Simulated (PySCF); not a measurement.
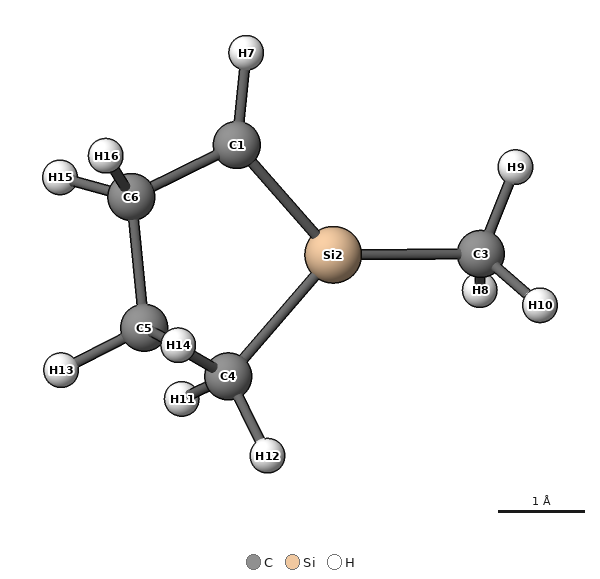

*The structure as given in the input (ball-and-stick view, seen at a tilt; atoms are numbered from 1 in the order of the input).*

Bond lengths as drawn: C–C 1.47 to 1.54 Å, C–H 1.08 to 1.10 Å and C–Si 1.83 to 1.90 Å.

C₅H₁₀Si (charge +1): geometry relaxation

The run: geometry relaxation of C₅H₁₀Si, charge +1, multiplicity 2, SMILES C[Si]1[CH+]CCC1. Method and program: PBE0-D3(BJ)/def2-SVP geometry optimisation, gas phase (PySCF 2.14.0).

### The input
```
{"job": {"xc": "PBE0", "basis": "def2-SVP", "d3": "d3bj", "grid": 1, "kind": "geom"}, "charge": 1, "multiplicity": 2}
C      0.089748    -1.343773     0.177029
Si    -0.712144     0.252362     0.583728
C     -2.319332     0.753752     1.403845
C      0.713635     1.282600    -0.130439
C      1.908417     0.309189    -0.190222
C      1.425194    -1.134162    -0.404631
H     -0.297025    -2.346022     0.266931
H     -2.912354     1.383646     0.740698
H     -2.921581    -0.114318     1.670313
H     -2.131214     1.323488     2.314361
H      0.466815     1.633940    -1.134866
H      0.967509     2.171115     0.445039
H      2.604511     0.603852    -0.972907
H      2.447444     0.352926     0.757448
H      1.371654    -1.358713    -1.481321
H      2.144467    -1.865686    -0.020517
```

The first line tells a small driver script what to run in PySCF; the rest is the geometry in Å.

Run on 1 CPU thread, shared host.

Launched with:
```bash
OMP_NUM_THREADS=1 python <driver script> task.json out
```

### Output
```
step   0  E = -485.15729951  max force = 0.013027
step   1  E = -485.16103067  max force = 0.009897
step   2  E = -485.16187952  max force = 0.005213
step   3  E = -485.16214871  max force = 0.001772
step   4  E = -485.16218977  max force = 0.000441
step   5  E = -485.16220981  max force = 0.000539
step   6  E = -485.16221747  max force = 0.000365
optimisation converged
```

### Trajectory as extended XYZ (Å, eV, eV/Å), 7 frames, from step=0 to step=6
```
16
Properties=species:S:1:pos:R:3:forces:R:3 step=0 energy=-13201.80256
C     0.0897   -1.3438    0.1770   -0.4066   0.5042   0.2265
Si   -0.7121    0.2524    0.5837    0.6699   0.3123  -0.3183
C    -2.3193    0.7538    1.4039    0.6657  -0.5943  -0.4087
C     0.7136    1.2826   -0.1304   -0.0926  -0.4734   0.4952
C     1.9084    0.3092   -0.1902   -0.5897  -0.1531   0.1245
C     1.4252   -1.1342   -0.4046   -0.0172   0.5157   0.1641
H    -0.2970   -2.3460    0.2669   -0.2936  -0.5874   0.1053
H    -2.9123    1.3837    0.7407   -0.1138   0.3004  -0.3652
H    -2.9216   -0.1143    1.6703   -0.1419  -0.3738   0.0579
H    -2.1312    1.3235    2.3144    0.2538   0.2617   0.3147
H     0.4668    1.6339   -1.1349   -0.3516   0.1556  -0.3999
H     0.9675    2.1711    0.4450   -0.0759   0.4406   0.2216
H     2.6045    0.6038   -0.9729    0.2511   0.1249  -0.2221
H     2.4474    0.3529    0.7574    0.2056   0.0450   0.2740
H     1.3717   -1.3587   -1.4813   -0.1224  -0.1778  -0.3682
H     2.1445   -1.8657   -0.0205    0.1591  -0.3007   0.0987
16
Properties=species:S:1:pos:R:3:forces:R:3 step=1 energy=-13201.90409
C     0.0446   -1.2915    0.2230    0.1171   0.2982  -0.0787
Si   -0.6489    0.3489    0.5552   -0.2833  -0.5089   0.1369
C    -2.2891    0.6400    1.3409    0.1737   0.3116  -0.0998
C     0.7529    1.3629   -0.1184   -0.0244   0.0317  -0.0022
C     1.9060    0.3341   -0.1695    0.0351   0.0062  -0.0096
C     1.3868   -1.1043   -0.3704    0.0708  -0.1440  -0.0438
H    -0.3863   -2.2917    0.3386   -0.0184   0.0401   0.0311
H    -2.9196    1.2587    0.6797   -0.0224   0.0401   0.0392
H    -2.8157   -0.2991    1.5632    0.1085  -0.0631  -0.0532
H    -2.1490    1.2030    2.2801   -0.0454   0.0351  -0.0092
H     0.4794    1.7161   -1.1347   -0.0680  -0.0497   0.0759
H     1.0033    2.2715    0.4530   -0.0484  -0.0371   0.0000
H     2.6210    0.6024   -0.9604    0.0014  -0.0024   0.0403
H     2.4591    0.3739    0.7821   -0.0042   0.0130  -0.0076
H     1.3036   -1.3570   -1.4531   -0.0029   0.0116   0.0182
H     2.0972   -1.8605    0.0127    0.0109   0.0177  -0.0374
16
Properties=species:S:1:pos:R:3:forces:R:3 step=2 energy=-13201.92719
C     0.0801   -1.3134    0.2074   -0.1301  -0.2681   0.0266
Si   -0.6744    0.2878    0.5718    0.2490  -0.0124  -0.0819
C    -2.2896    0.6846    1.3410    0.0216   0.0041  -0.0351
C     0.7141    1.3204   -0.0969    0.0354   0.0447   0.0766
C     1.9014    0.3301   -0.1649   -0.0020   0.1257  -0.0536
C     1.4192   -1.1153   -0.3881   -0.0624   0.1174   0.0364
H    -0.3315   -2.3216    0.3163   -0.0287  -0.0197   0.0285
H    -2.8950    1.3179    0.6696    0.0226  -0.0163  -0.0150
H    -2.8438   -0.2356    1.5736   -0.0401  -0.0005   0.0175
H    -2.1330    1.2605    2.2698    0.0219  -0.0175  -0.0080
H     0.4178    1.6744   -1.1042   -0.0263  -0.0065  -0.0155
H     0.9373    2.2294    0.4827   -0.0041   0.0226  -0.0142
H     2.6077    0.6307   -0.9507    0.0168   0.0187   0.0182
H     2.4540    0.3739    0.7864   -0.0090   0.0018   0.0038
H     1.3362   -1.3538   -1.4734   -0.0277   0.0152   0.0068
H     2.1448   -1.8629   -0.0185   -0.0372  -0.0092   0.0089
16
Properties=species:S:1:pos:R:3:forces:R:3 step=3 energy=-13201.93451
C     0.0764   -1.3313    0.2144   -0.0514  -0.0033   0.0040
Si   -0.6639    0.2769    0.5725    0.0911  -0.0101  -0.0132
C    -2.2773    0.6827    1.3327   -0.0258  -0.0129  -0.0075
C     0.7126    1.3224   -0.0911   -0.0239   0.0412   0.0544
C     1.8982    0.3370   -0.1629   -0.0124   0.0135  -0.0301
C     1.4114   -1.1106   -0.3857    0.0392  -0.0103   0.0119
H    -0.3356   -2.3397    0.3256    0.0180   0.0061   0.0080
H    -2.8742    1.3174    0.6556    0.0083  -0.0069  -0.0100
H    -2.8391   -0.2333    1.5665   -0.0333   0.0204   0.0150
H    -2.1194    1.2606    2.2598    0.0070  -0.0077   0.0017
H     0.4088    1.6735   -1.0973   -0.0180  -0.0024  -0.0195
H     0.9293    2.2333    0.4881   -0.0073   0.0096  -0.0064
H     2.6034    0.6408   -0.9486    0.0166  -0.0253   0.0028
H     2.4527    0.3800    0.7873   -0.0061  -0.0129   0.0082
H     1.3219   -1.3442   -1.4713   -0.0080   0.0098  -0.0096
H     2.1399   -1.8584   -0.0237    0.0058  -0.0087  -0.0097
16
Properties=species:S:1:pos:R:3:forces:R:3 step=4 energy=-13201.93563
C     0.0804   -1.3362    0.2178   -0.0154   0.0212  -0.0111
Si   -0.6605    0.2710    0.5760    0.0093  -0.0087   0.0214
C    -2.2771    0.6821    1.3300   -0.0095  -0.0227  -0.0086
C     0.7098    1.3228   -0.0860   -0.0047   0.0120   0.0107
C     1.8975    0.3387   -0.1628   -0.0032   0.0025  -0.0098
C     1.4133   -1.1099   -0.3867    0.0186  -0.0184   0.0059
H    -0.3276   -2.3458    0.3305    0.0120   0.0001   0.0084
H    -2.8657    1.3182    0.6471    0.0050   0.0028  -0.0084
H    -2.8498   -0.2265    1.5666   -0.0101   0.0137   0.0038
H    -2.1185    1.2627    2.2552    0.0035   0.0014   0.0020
H     0.4006    1.6719   -1.0920   -0.0070  -0.0039  -0.0052
H     0.9225    2.2353    0.4923    0.0047  -0.0015  -0.0057
H     2.6028    0.6411   -0.9488    0.0067  -0.0060   0.0040
H     2.4533    0.3789    0.7869   -0.0068  -0.0012   0.0062
H     1.3192   -1.3393   -1.4730   -0.0081   0.0065  -0.0034
H     2.1450   -1.8579   -0.0310    0.0052   0.0024  -0.0101
16
Properties=species:S:1:pos:R:3:forces:R:3 step=5 energy=-13201.93617
C     0.0866   -1.3414    0.2219    0.0066   0.0110  -0.0151
Si   -0.6589    0.2627    0.5820   -0.0169   0.0088   0.0277
C    -2.2782    0.6814    1.3266   -0.0037  -0.0175  -0.0043
C     0.7059    1.3208   -0.0801   -0.0001  -0.0057  -0.0178
C     1.8968    0.3407   -0.1617    0.0023  -0.0072   0.0028
C     1.4163   -1.1089   -0.3885    0.0041  -0.0082   0.0049
H    -0.3152   -2.3529    0.3373    0.0041  -0.0031   0.0076
H    -2.8554    1.3196    0.6357    0.0026   0.0056  -0.0026
H    -2.8634   -0.2185    1.5655    0.0036   0.0016  -0.0030
H    -2.1194    1.2658    2.2494   -0.0015   0.0045  -0.0011
H     0.3910    1.6672   -1.0858   -0.0008  -0.0018   0.0040
H     0.9161    2.2348    0.4966    0.0076  -0.0019  -0.0032
H     2.6014    0.6449   -0.9477    0.0017   0.0057   0.0037
H     2.4531    0.3794    0.7879   -0.0055   0.0009   0.0030
H     1.3154   -1.3325   -1.4755   -0.0064   0.0046   0.0000
H     2.1530   -1.8560   -0.0414    0.0022   0.0029  -0.0067
16
Properties=species:S:1:pos:R:3:forces:R:3 step=6 energy=-13201.93638
C     0.0905   -1.3428    0.2251    0.0077   0.0015  -0.0101
Si   -0.6581    0.2596    0.5861   -0.0115   0.0078   0.0188
C    -2.2799    0.6795    1.3243   -0.0007  -0.0041  -0.0022
C     0.7044    1.3199   -0.0778    0.0012  -0.0078  -0.0174
C     1.8968    0.3420   -0.1604    0.0023  -0.0063   0.0025
C     1.4181   -1.1078   -0.3891    0.0007  -0.0009   0.0031
H    -0.3076   -2.3556    0.3430    0.0001  -0.0017   0.0063
H    -2.8512    1.3182    0.6288    0.0003   0.0030   0.0006
H    -2.8694   -0.2174    1.5628    0.0063  -0.0044  -0.0042
H    -2.1235    1.2664    2.2460   -0.0040   0.0025  -0.0017
H     0.3870    1.6644   -1.0834    0.0003  -0.0010   0.0040
H     0.9146    2.2349    0.4972    0.0045  -0.0002  -0.0017
H     2.6013    0.6481   -0.9457    0.0014   0.0060   0.0036
H     2.4525    0.3800    0.7895   -0.0047   0.0010   0.0021
H     1.3124   -1.3276   -1.4766   -0.0044   0.0034   0.0004
H     2.1574   -1.8546   -0.0478    0.0005   0.0011  -0.0042
```

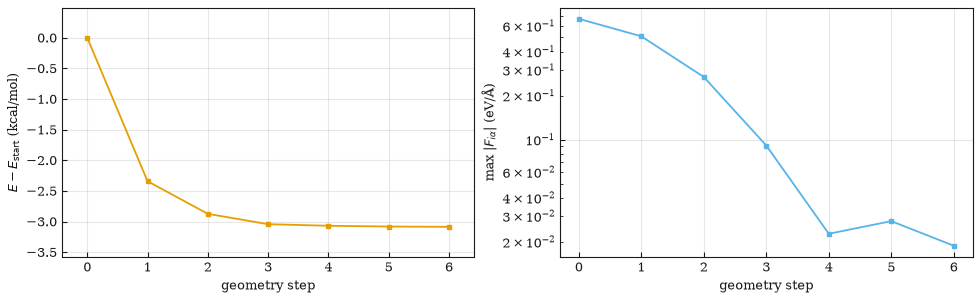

*Progress of the relaxation, step by step (steps are counted from 0).*

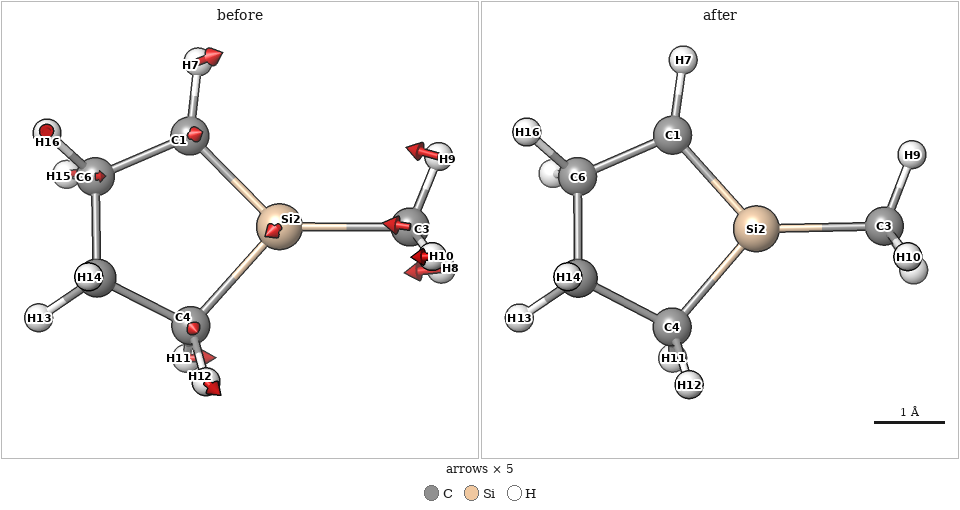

*Before (left) and after (right) the relaxation, at one scale (ball-and-stick view, seen on its broad side). The red arrows give the displacements, magnified 5 times.*

The atom that moves furthest after the best rigid fit is H8 (0.12 Å). Largest moves by element: H 0.12 Å, C 0.09 Å, Si 0.06 Å. Distances before and after: Si2–C4 1.898 → 1.850 Å, Si2–C3 1.873 → 1.831 Å, C1–Si2 1.832 → 1.805 Å, C4–H11 1.092 → 1.109 Å. Among the angles that change: C1–Si2–C3 134.9° → 130.7°, C1–Si2–C4 93.5° → 97.6°, Si2–C4–H11 110.5° → 107.0°. The energy falls by 3.09 kcal/mol in 6 geometry steps. The largest force component goes from 0.67 to 0.019 eV/Å. (Atoms are counted from 1 in the order of the input.)

### Key numbers

| quantity | value |
| --- | --- |
| outcome | converged |
| total energy | −485.162217 hartree |
| ⟨S²⟩ | 0.754 |
| point group | C1 |
| wall time | 90 s |
| peak memory | 0.65 GiB |

Hardware used: one thread of Arm Neoverse V1. The machine was shared with other jobs.
